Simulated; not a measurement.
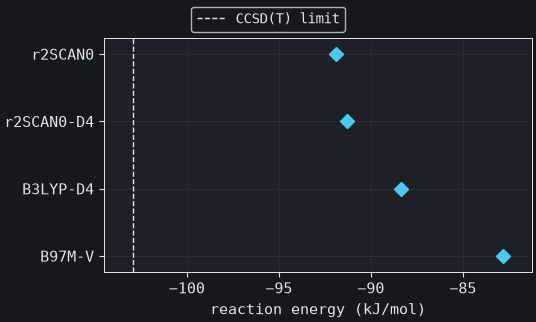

Electronic reaction energy of C₂H₃ClFI (CC(F)(Cl)I) + H₂ ([H][H]) → C₂H₄ClI (CC(Cl)I) + HF (F) (SMILES in brackets) at several levels (functionals in def2-TZVPP unless a basis is named), isolated molecules at PBE0-D4 triple-zeta geometries, minima by their frequencies, no zero-point or thermal terms. The line is frozen-core CCSD(T) at the basis limit (MP2 extrapolated from triple and quadruple zeta, plus CCSD(T) less MP2 in a smaller set). No dispersion term is added to r2SCAN0. Core potentials past Kr.

### What do zero-point energy and temperature add?

Zero-point change 20.7 kJ/mol; at 298.15 K and 1 bar the CCSD(T) limit plus thermal terms gives an enthalpy of reaction of −84.2 and a free energy of −92.5 kJ/mol (harmonic PBE0-D4 modes, ideal gas).

### Give the values.

```csv
level,kJ/mol,less CCSD(T) limit
r2SCAN0,−91.9,11.0
r2SCAN0-D4,−91.3,11.6
B3LYP-D4,−88.4,14.6
B97M-V,−82.8,20.1
CCSD(T) limit,−102.9,0.0
```

Known limits of this run: outer-core shells are correlated without core-valence functions, which makes the correlated values less sure; spin-orbit coupling is left out, and with I it can shift these values.
